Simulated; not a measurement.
# Hg₂I₃Br: geometry relaxation (part 1 of 2)

System: Hg₂I₃Br (P-3m1, 6 atoms in the cell).
Method: DFT, r2SCAN+rVV10, plane waves, PAW, no spin polarisation.

The structure was built on a prototype by a generator; it need not be a known phase. The geometry comes from this level: PBEsol. Figures and captions count atoms from 1; the log counts them from 0 in places.

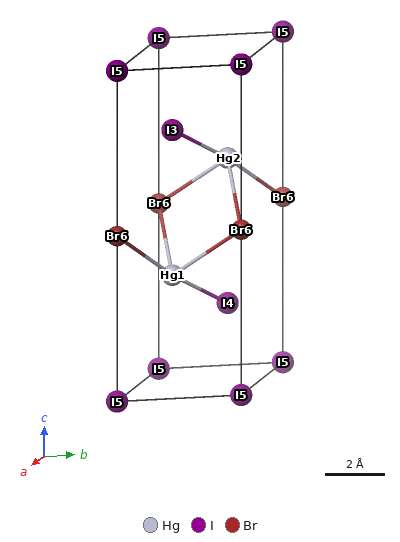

**Figure 1.** The starting structure (ball-and-stick view of the cell of the calculation, seen slightly off an axis; atoms are numbered from 1 in the order of the input). An atom can appear more than once, as a periodic image.

Input file:
```yaml
crystal:
  lattice:
    - [4.3517603126, -2.2e-09, 0.0]
    - [-2.1758801544, 3.768734983, 0.0]
    - [0.0, 0.0, 11.8416164568]
  atoms:
    - { symbol: Hg, position: [0.6666666667, 0.3333333333, 0.3424302417] }
    - { symbol: Hg, position: [0.3333333333, 0.6666666667, 0.6575697583] }
    - { symbol: I, position: [0.6666666667, 0.3333333333, 0.7812554102] }
    - { symbol: I, position: [0.3333333333, 0.6666666667, 0.2187445898] }
    - { symbol: I, position: [0.0, 0.0, 0.0] }
    - { symbol: Br, position: [0.0, 0.0, 0.5] }
kpoints:
  mp_grid: { grid: [6, 6, 2] }
hamiltonian:
  xc: r2scan
  dispersion: rvv10
scf:
  occupations: { method: fermi_dirac, width: 0.03 }
relax:
  f_tol: 0.01
  cell: {}
  max_steps: 120
output:
  write_density: true
  write_potential: true
  elf: true
  volumetric_format: npy
```

Launched with:
```bash
dft run input.yaml --threads 2 --pin off --max-ram 2211MiB --backend cpu --events-out ev --progress --plain --runs-dir out
```

What the program printed:
```
Engine: dft, aarch64-unknown-linux-gnu
Pseudopotentials: kind: paw
Pseudopotential: Hg, paw, valence charge 20, recommended cutoff 500 eV (meta_gga), Hg.paw
Pseudopotential: I, paw, valence charge 17, recommended cutoff 500 eV (meta_gga), I.paw
Pseudopotential: Br, paw, valence charge 7, recommended cutoff 500 eV (meta_gga), Br.paw
Functional definition: r2SCAN+rVV10
  parameter k0 = 0.174
  parameter k1 = 0.065
  parameter a1 = 4.9479
  exchange = r2scan_x(k0 = k0, k1 = k1, a1 = a1)
  correlation = r2scan_c + rvv10(11.95, 0.0093)
Crystal: 6 atoms, lattice volume = 194.210 Å³
Basis set: ecut = 500 eV, 4897 PW (Γ), exchange–correlation on 144×144×400 points (64 copies of the dense FFT grid, shifted against one another)
Bands: 59, of which v1, the nominal top of the filled ones, is band 49 counted from 1 (48 counted from 0)
Symmetry: 12 space group operations
Space group: P-3m1 (ITA 164), of the structure as read, at distance tolerance 5.8e-5 Å
k-points: 14 of 72
Non-local potential: Hg, projectors of the file, l = 0: 3, l = 1: 2, l = 2: 2, l = 3: 1
Non-local potential: I, projectors of the file, l = 0: 2, l = 1: 2, l = 2: 2, l = 3: 2
Non-local potential: Br, projectors of the file, l = 0: 2, l = 1: 2, l = 2: 2
PAW form: soft (Blöchl's): semilocal exchange-correlation on the pseudo side does not see the compensation charge
rVV10 density: all electrons in the spheres
PAW frozen core: Hg, regenerated for the run's functional (the file was generated under x = pbe(κ = 0.804, μ = 0.2195149727645171), c = pbe(β = 0.06672455060314922))
PAW frozen core: I, regenerated for the run's functional (the file was generated under x = pbe(κ = 0.804, μ = 0.2195149727645171), c = pbe(β = 0.06672455060314922))
PAW frozen core: Br, regenerated for the run's functional (the file was generated under x = pbe(κ = 0.804, μ = 0.2195149727645171), c = pbe(β = 0.06672455060314922))
PAW one-centre angular grid: Hg, 590 points (default); XC on 160 Gauss nodes
PAW one-centre angular grid: I, 590 points (default); XC on 160 Gauss nodes
PAW one-centre angular grid: Br, 302 points (default); XC on 160 Gauss nodes
Initial density: superposition of atomic densities (neutral atoms: chi_scale 0, normalization atom), corrected by the library's trained network
Initial wavefunctions: pseudopotential atomic-orbital guess
Functional: x = r2scan, c = r2scan + rvv10(b = 11.95, C = 0.0093); τ floored in thin density (d = 2e-4 eV/Å³)
SCF iter   1: F=—  HF=-53019.316017 eV  |F-HF|=—  |Δ(HF+E_count)|=         —  Δρ=6.03e-3  dr2=3.00e-1  dr2_τ=4.38e-2  ethr=1.77e-3  ⟨swp⟩=7.7  Hψ=3457  notcnv=0  defer=5
preconditioner: auto → LDOS  [insulator: Δε(μ)=0.316 eV  Ē_g=11.110 eV  σ=0.030 eV  W_gap=0.66  n_scr=50 (ndim 8)  ℏωp=19.2 eV  f_vac=0.056  D(μ)=2.09/eV (n_scr^D=4)  ε∞_Penn≈4.0  β→1.0]
SCF iter   2: F=—  HF=-53019.339612 eV  |F-HF|=—  |Δ(HF+E_count)|=   2.36e-2  Δρ=5.26e-3  dr2=2.91e-1  dr2_τ=1.89e-3  ethr=3.06e-4  ⟨swp⟩=3.9  Hψ=1517  notcnv=0  defer=24
SCF iter   3: F=—  HF=-53019.301274 eV  |F-HF|=—  |Δ(HF+E_count)|=   3.83e-2  Δρ=1.06e-3  dr2=4.72e-3  dr2_τ=3.14e-4  ethr=2.97e-4  ⟨swp⟩=3.9  Hψ=1215  notcnv=0  defer=24
SCF iter   4: F=—  HF=-53019.301239 eV  |F-HF|=—  |Δ(HF+E_count)|=   3.44e-5  Δρ=4.21e-4  dr2=1.72e-3  dr2_τ=8.74e-5  ethr=4.81e-6  ⟨swp⟩=2.1  Hψ=1362  notcnv=0  defer=26
SCF iter   5: F=—  HF=-53019.301077 eV  |F-HF|=—  |Δ(HF+E_count)|=   1.63e-4  Δρ=1.72e-4  dr2=1.87e-4  dr2_τ=6.50e-6  ethr=1.75e-6  ⟨swp⟩=1.3  Hψ=856  notcnv=0  defer=26
SCF iter   6: F=—  HF=-53019.301064 eV  |F-HF|=—  |Δ(HF+E_count)|=   1.30e-5  Δρ=5.28e-5  dr2=1.13e-5  dr2_τ=2.90e-7  ethr=1.91e-7  ⟨swp⟩=2.1  Hψ=1085  notcnv=0  defer=26
SCF iter   7: F=—  HF=-53019.301008 eV  |F-HF|=—  |Δ(HF+E_count)|=   5.54e-5  Δρ=1.36e-5  dr2=9.82e-7  dr2_τ=2.66e-8  ethr=1.16e-8  ⟨swp⟩=2.0  Hψ=1146  notcnv=0  defer=26
SCF iter   8: F=-53019.301008 eV  HF=-53019.301008 eV  |F-HF|=4.86e-9  |Δ(HF+E_count)|=   1.88e-7  Δρ=3.08e-6  dr2=2.61e-8  dr2_τ=1.69e-9  ethr=1.02e-10  ⟨swp⟩=8.9  Hψ=5696  notcnv=0
SCF 1 converged in 8 iterations: F = -53019.301008 eV  dr2 = 2.61e-8
  greatest PAW one-centre occupation: 1.001 electrons in one spin orbital (limit 2), on the Hg atom at site 1 (counted from 0), in its partial waves of l = 0
relax step   1: F+E_penalty+E_count = -53019.30100832 eV  Δ(F+E_penalty+E_count) = +0.000e0 eV  max|allowed force component| = 8.876e-2 eV/Å  Δτ_max = 0.0000 Å  P = +0.862 GPa  Ω = 194.210 Å³  (8 SCF iters, dr2 threshold 1.00e-7 eV, accepted)
Crystal: 6 atoms, lattice volume = 199.326 Å³
Basis set: ecut = 500 eV, 4969 PW (Γ), exchange–correlation on 144×144×400 points (64 copies of the dense FFT grid, shifted against one another)
rVV10 density: all electrons in the spheres
Initial density: handed on by an earlier stage of this run
Initial wavefunctions: those handed on with the density
iter 1 solved again at ethr=1.18e-4 eV; its pass at ethr=3.10e-3 eV (dr2=1.15e-1 eV) is discarded
SCF iter   1: F=—  HF=-53019.260738 eV  |F-HF|=—  |Δ(HF+E_count)|=         —  Δρ=2.48e-3  dr2=1.15e-1  dr2_τ=6.57e-2  ethr=1.18e-4  ⟨swp⟩=3.1  Hψ=3553  notcnv=0
preconditioner: auto → LDOS  [insulator: Δε(μ)=0.185 eV  Ē_g=10.975 eV  σ=0.030 eV  W_gap=0.60  n_scr=50 (ndim 8)  ℏωp=19.0 eV  f_vac=0.066  D(μ)=2.15/eV (n_scr^D=4)  ε∞_Penn≈4.0  β→1.0]
SCF iter   2: F=—  HF=-53019.444805 eV  |F-HF|=—  |Δ(HF+E_count)|=   1.84e-1  Δρ=8.07e-3  dr2=1.75e0  dr2_τ=1.21e-2  ethr=1.18e-4  ⟨swp⟩=5.5  Hψ=1894  notcnv=0  recentre
SCF iter   3: F=—  HF=-53019.319470 eV  |F-HF|=—  |Δ(HF+E_count)|=   1.25e-1  Δρ=9.35e-4  dr2=1.23e-2  dr2_τ=9.09e-5  ethr=1.18e-4  ⟨swp⟩=4.6  Hψ=1792  notcnv=0  defer=24
SCF iter   4: F=—  HF=-53019.318571 eV  |F-HF|=—  |Δ(HF+E_count)|=   8.99e-4  Δρ=3.62e-4  dr2=1.68e-3  dr2_τ=1.21e-5  ethr=1.26e-5  ⟨swp⟩=1.6  Hψ=822  notcnv=0  defer=24
SCF iter   5: F=—  HF=-53019.318481 eV  |F-HF|=—  |Δ(HF+E_count)|=   8.96e-5  Δρ=1.08e-4  dr2=3.32e-5  dr2_τ=3.00e-6  ethr=1.71e-6  ⟨swp⟩=1.9  Hψ=837  notcnv=0  defer=24
SCF iter   6: F=—  HF=-53019.318433 eV  |F-HF|=—  |Δ(HF+E_count)|=   4.83e-5  Δρ=3.42e-5  dr2=8.85e-6  dr2_τ=2.78e-7  ethr=3.39e-8  ⟨swp⟩=2.2  Hψ=1164  notcnv=0  defer=24
SCF iter   7: F=—  HF=-53019.318433 eV  |F-HF|=—  |Δ(HF+E_count)|=   2.58e-7  Δρ=1.45e-5  dr2=1.35e-6  dr2_τ=2.09e-8  ethr=9.03e-9  ⟨swp⟩=1.7  Hψ=824  notcnv=0  defer=24
SCF iter   8: F=-53019.318433 eV  HF=-53019.318433 eV  |F-HF|=3.00e-8  |Δ(HF+E_count)|=   2.02e-8  Δρ=4.21e-6  dr2=6.85e-8  dr2_τ=1.87e-9  ethr=6.12e-10  ⟨swp⟩=10.5  Hψ=5452  notcnv=0
SCF 2 converged in 8 iterations: F = -53019.318433 eV  dr2 = 6.85e-8
relax step   2: F+E_penalty+E_count = -53019.31843257 eV  Δ(F+E_penalty+E_count) = -1.742e-2 eV  max|allowed force component| = 5.924e-2 eV/Å  Δτ_max = 0.0278 Å  P = +0.025 GPa  Ω = 199.326 Å³  energy of the carried Pulay correction = -1.132e-3 eV  (8 SCF iters, dr2 threshold 6.00e-7 eV, accepted)
Crystal: 6 atoms, lattice volume = 199.946 Å³
Basis set: ecut = 500 eV, 5041 PW (Γ), exchange–correlation on 144×144×400 points (64 copies of the dense FFT grid, shifted against one another)
rVV10 density: all electrons in the spheres
iter 1 solved again at ethr=1.80e-5 eV; its pass at ethr=3.10e-3 eV (dr2=1.76e-2 eV) is discarded
SCF iter   1: F=—  HF=-53019.315418 eV  |F-HF|=—  |Δ(HF+E_count)|=         —  Δρ=1.11e-3  dr2=1.79e-2  dr2_τ=9.27e-3  ethr=1.80e-5  ⟨swp⟩=3.1  Hψ=3291  notcnv=0
preconditioner: auto → LDOS  [metal: Δε(μ)=0.068 eV  Ē_g=10.999 eV  σ=0.030 eV  W_gap=0.43  n_scr=50 (ndim 8)  ℏωp=18.9 eV  f_vac=0.065  D(μ)=2.14/eV (n_scr^D=4)  β→1.0]
SCF iter   2: F=—  HF=-53019.330184 eV  |F-HF|=—  |Δ(HF+E_count)|=   1.48e-2  Δρ=2.22e-3  dr2=1.12e-1  dr2_τ=9.26e-4  ethr=1.80e-5  ⟨swp⟩=3.9  Hψ=1746  notcnv=0  recentre
SCF iter   3: F=—  HF=-53019.319957 eV  |F-HF|=—  |Δ(HF+E_count)|=   1.02e-2  Δρ=4.73e-4  dr2=4.09e-3  dr2_τ=1.97e-5  ethr=1.80e-5  ⟨swp⟩=3.1  Hψ=1682  notcnv=0  defer=26
SCF iter   4: F=—  HF=-53019.319647 eV  |F-HF|=—  |Δ(HF+E_count)|=   3.11e-4  Δρ=1.41e-4  dr2=3.50e-5  dr2_τ=2.63e-6  ethr=4.18e-6  ⟨swp⟩=1.2  Hψ=803  notcnv=0  defer=26
SCF iter   5: F=—  HF=-53019.319610 eV  |F-HF|=—  |Δ(HF+E_count)|=   3.65e-5  Δρ=3.33e-5  dr2=5.95e-6  dr2_τ=3.03e-7  ethr=3.57e-8  ⟨swp⟩=2.8  Hψ=1178  notcnv=0  defer=26
SCF iter   6: F=—  HF=-53019.319610 eV  |F-HF|=—  |Δ(HF+E_count)|=   1.28e-7  Δρ=1.31e-5  dr2=6.22e-7  dr2_τ=2.23e-8  ethr=6.07e-9  ⟨swp⟩=1.6  Hψ=937  notcnv=0  defer=26
SCF iter   7: F=-53019.319610 eV  HF=-53019.319610 eV  |F-HF|=9.13e-9  |Δ(HF+E_count)|=   7.05e-8  Δρ=4.22e-6  dr2=4.09e-8  dr2_τ=3.88e-9  ethr=2.24e-10  ⟨swp⟩=10.4  Hψ=5424  notcnv=0
SCF 3 converged in 7 iterations: F = -53019.319610 eV  dr2 = 4.09e-8
relax step   3: F+E_penalty+E_count = -53019.31961048 eV  Δ(F+E_penalty+E_count) = -1.178e-3 eV  max|allowed force component| = 4.962e-3 eV/Å  Δτ_max = 0.0184 Å  P = +0.013 GPa  Ω = 199.946 Å³  energy of the carried Pulay correction = -1.267e-3 eV  (7 SCF iters, dr2 threshold 2.19e-7 eV, accepted)
Crystal: 6 atoms, lattice volume = 200.064 Å³
Basis set: ecut = 500 eV, 5029 PW (Γ), exchange–correlation on 144×144×400 points (64 copies of the dense FFT grid, shifted against one another)
rVV10 density: all electrons in the spheres
iter 1 solved again at ethr=1.41e-7 eV; its pass at ethr=3.10e-3 eV (dr2=1.38e-4 eV) is discarded
SCF iter   1: F=—  HF=-53019.318424 eV  |F-HF|=—  |Δ(HF+E_count)|=         —  Δρ=2.81e-4  dr2=1.66e-4  dr2_τ=2.62e-3  ethr=1.41e-7  ⟨swp⟩=3.1  Hψ=3672  notcnv=0
preconditioner: auto → LDOS  [metal: Δε(μ)=0.008 eV  Ē_g=10.993 eV  σ=0.030 eV  W_gap=0.07  n_scr=50 (ndim 8)  ℏωp=18.9 eV  f_vac=0.065  D(μ)=2.39/eV (n_scr^D=4)  β→1.0]
SCF iter   2: F=—  HF=-53019.319847 eV  |F-HF|=—  |Δ(HF+E_count)|=   1.42e-3  Δρ=2.76e-4  dr2=4.29e-4  dr2_τ=1.32e-5  ethr=1.41e-7  ⟨swp⟩=3.0  Hψ=1682  notcnv=0  recentre
SCF iter   3: F=—  HF=-53019.319737 eV  |F-HF|=—  |Δ(HF+E_count)|=   1.10e-4  Δρ=6.69e-5  dr2=8.46e-6  dr2_τ=6.81e-7  ethr=1.41e-7  ⟨swp⟩=2.1  Hψ=1474  notcnv=0
SCF iter   4: F=—  HF=-53019.319686 eV  |F-HF|=—  |Δ(HF+E_count)|=   5.12e-5  Δρ=2.96e-5  dr2=1.19e-5  dr2_τ=2.11e-7  ethr=8.63e-9  ⟨swp⟩=2.0  Hψ=1184  notcnv=0
SCF iter   5: F=—  HF=-53019.319685 eV  |F-HF|=—  |Δ(HF+E_count)|=   5.65e-7  Δρ=1.79e-5  dr2=2.43e-6  dr2_τ=5.10e-8  ethr=8.63e-9  ⟨swp⟩=2.0  Hψ=1018  notcnv=0
SCF iter   6: F=—  HF=-53019.319685 eV  |F-HF|=—  |Δ(HF+E_count)|=   2.57e-7  Δρ=7.66e-6  dr2=3.62e-7  dr2_τ=1.98e-9  ethr=2.48e-9  ⟨swp⟩=1.0  Hψ=826  notcnv=0
SCF iter   7: F=—  HF=-53019.319685 eV  |F-HF|=—  |Δ(HF+E_count)|=   4.65e-8  Δρ=2.37e-6  dr2=2.58e-8  dr2_τ=6.12e-10  ethr=3.70e-10  ⟨swp⟩=2.0  Hψ=1004  notcnv=0
SCF iter   8: F=-53019.319685 eV  HF=-53019.319685 eV  |F-HF|=4.37e-11  |Δ(HF+E_count)|=   2.79e-9  Δρ=4.70e-7  dr2=4.47e-10  dr2_τ=2.94e-11  ethr=9.18e-12  ⟨swp⟩=9.1  Hψ=4945  notcnv=0
SCF 4 converged in 8 iterations: F = -53019.319685 eV  dr2 = 4.47e-10
relax step   4: F+E_penalty+E_count = -53019.31968474 eV  Δ(F+E_penalty+E_count) = -7.426e-5 eV  max|allowed force component| = 5.214e-3 eV/Å  Δτ_max = 0.0025 Å  P = -0.009 GPa  Ω = 200.064 Å³  energy of the carried Pulay correction = -1.293e-3 eV  (8 SCF iters, dr2 threshold 8.99e-9 eV, accepted)
rVV10 density: all electrons in the spheres
Initial wavefunctions: pseudopotential atomic-orbital guess (no wavefunctions were taken with the density)
iter 1 solved again at ethr=2.59e-6 eV; its pass at ethr=3.10e-3 eV (dr2=2.54e-3 eV) is discarded
SCF iter   1: F=—  HF=-53019.320967 eV  |F-HF|=—  |Δ(HF+E_count)|=         —  Δρ=9.25e-5  dr2=8.41e-7  dr2_τ=4.97e-6  ethr=2.59e-6  ⟨swp⟩=3.1  Hψ=5281  notcnv=0
eigensolver tolerance schedule: the retry pair's looser diagonalisation over-reported the residual by 3014.99 of it (diagonalisation noise at an unbounded share of the residual, at the tolerance the schedule requests for it); recorded, not acted on — ethr = c·dr2/N_el stays at c = 1.0e-1
preconditioner: auto → LDOS  [metal: Δε(μ)=0.008 eV  Ē_g=10.993 eV  σ=0.030 eV  W_gap=0.07  n_scr=50 (ndim 8)  ℏωp=18.9 eV  f_vac=0.065  D(μ)=2.38/eV (n_scr^D=4)  β→1.0]
SCF iter   2: F=—  HF=-53019.321039 eV  |F-HF|=—  |Δ(HF+E_count)|=   7.19e-5  Δρ=6.44e-6  dr2=5.35e-8  dr2_τ=1.54e-8  ethr=8.58e-10  ⟨swp⟩=3.4  Hψ=1950  notcnv=0
SCF iter   3: F=—  HF=-53019.321039 eV  |F-HF|=—  |Δ(HF+E_count)|=   1.29e-8  Δρ=3.60e-6  dr2=3.43e-8  dr2_τ=3.55e-9  ethr=5.46e-11  ⟨swp⟩=2.0  Hψ=1515  notcnv=0
SCF iter   4: F=—  HF=-53019.321039 eV  |F-HF|=—  |Δ(HF+E_count)|=   7.04e-9  Δρ=9.93e-7  dr2=3.98e-9  dr2_τ=6.03e-11  ethr=3.50e-11  ⟨swp⟩=2.0  Hψ=991  notcnv=0
SCF iter   5: F=—  HF=-53019.321039 eV  |F-HF|=—  |Δ(HF+E_count)|=  8.73e-10  Δρ=2.62e-7  dr2=2.74e-10  dr2_τ=9.38e-12  ethr=4.07e-12  ⟨swp⟩=2.0  Hψ=1129  notcnv=0
SCF iter   6: F=-53019.321039 eV  HF=-53019.321039 eV  |F-HF|=2.91e-11  |Δ(HF+E_count)|=  2.18e-11  Δρ=1.10e-7  dr2=3.48e-11  dr2_τ=3.13e-12  ethr=1.00e-12  ⟨swp⟩=9.5  Hψ=4554  notcnv=0
SCF 5 converged in 6 iterations: F = -53019.321039 eV  dr2 = 3.48e-11
relax step   5: F+E_penalty+E_count = -53019.32103863 eV  Δ(F+E_penalty+E_count) = -1.354e-3 eV  max|allowed force component| = 5.209e-3 eV/Å  Δτ_max = 0.0000 Å  P = -0.004 GPa  Ω = 200.064 Å³  stress off target by 1.44e-2 GPa  SCF on the basis re-selected at this cell (its energy is not comparable with the rows above)  (6 SCF iters)
```

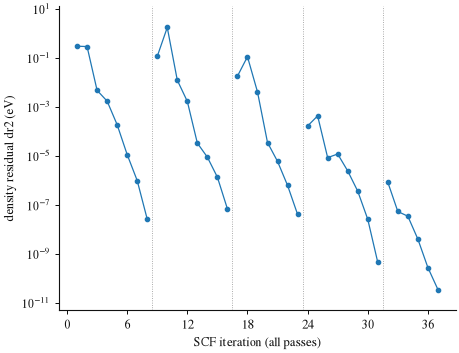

**Figure 2.** Convergence of the self-consistent field: density residual dr2 against the SCF iteration. The dotted lines part the SCF passes of the relaxation: geometry steps, rejected trials and re-solves on a re-selected basis. The 5 passes take 6 to 8 iterations each, 37 in all.

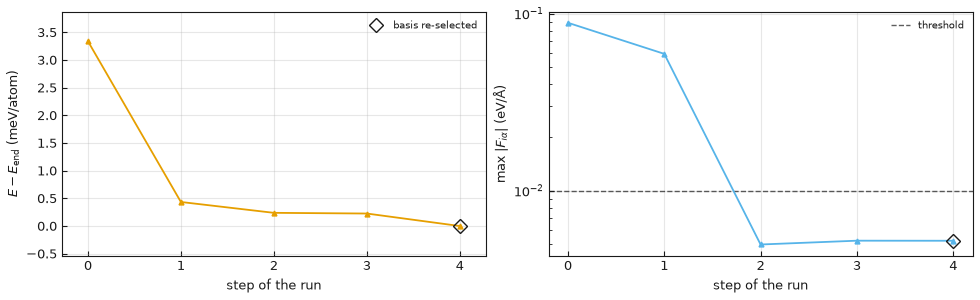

**Figure 3.** Progress of the relaxation, step by step (the first geometry is step 0 here and step 1 in the log).

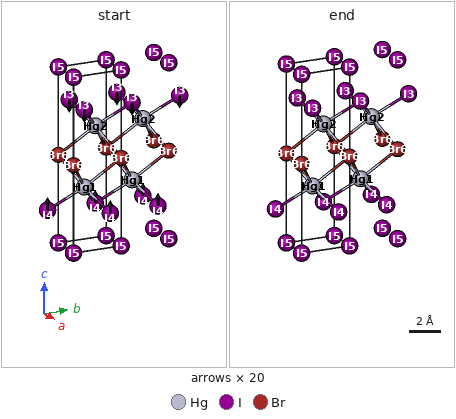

**Figure 4.** Before (left) and after (right) the relaxation, at one scale (ball-and-stick view of the cell of the calculation, repeated 1 × 2 × 1, with bonded neighbours outside it, seen slightly off an axis). The black arrows give the displacements (without the part carried along by the change of the cell), magnified 20 times. The largest moves relative to the cell, 0.045 Å, are those of I3 and I4. Largest moves by element: I 0.045 Å, Hg 0.003 Å. Br stays in place. The drawn cell changes as follows: a = b 4.352 → 4.381 Å (+0.7 %), c 11.842 → 12.036 Å (+1.6 %); the volume changes by +3.0 %. Among the contacts that change: Hg1–Br6 3.130 → 3.160 Å, Hg1–I4 2.908 → 2.914 Å. The space group stays P-3m1 (No. 164). The energy falls by 3.1 meV per atom in 3 geometry steps. Largest force component: 0.089 eV/Å at the start, 0.0052 eV/Å at the end. Pressure: 0.86 GPa at the start and 0.00 GPa at the end. A last SCF at the same geometry on a re-selected plane-wave basis shifts the energy by −0.2 meV per atom. (Atoms are counted from 1 in the order of the input.)

```
basis re-selected at this cell: Δ(F+E_penalty+E_count) = -1.354e-3 eV, ΔP = +0.005 GPa vs the last step (what re-selecting the basis moved, of the pressure what is left beyond the Pulay correction that the steps carried, after the strain that the cell walked since its last selection, with what the two solves' SCF thresholds leave and, on support functions, any second-order correction that the steps lacked; it is no measure of the basis error at this ecutwfc). This SCF's stress stands 1.44e-2 GPa from its target on what of the cell is left free (relax.cell.stress_tol is 5.00e-2 GPa) and its largest allowed force component is 5.21e-3 eV/Å (relax.f_tol is 1.00e-2 eV/Å): within both
SCF converged after 6 iterations
Free energy (F): -53019.321039 eV
Harris-Foulkes:  -53019.321039 eV  (|F-HF|=2.91e-11)
Internal energy: -53019.314160 eV  (E = F + TS)
E sigma→0 (E₀):  -53019.317599 eV
Entropy (-TS):   -0.006879 eV (-1.146 meV/atom)
Fermi energy:    7.455965 eV
```

Run time: a run of the r2SCAN+rVV10 relaxation behind this (6 atoms in its input) took 85 s of wall time on 2 threads of Arm Neoverse V1, with a peak memory of 1.1 GiB. The host was shared with other jobs. The program was a development build.
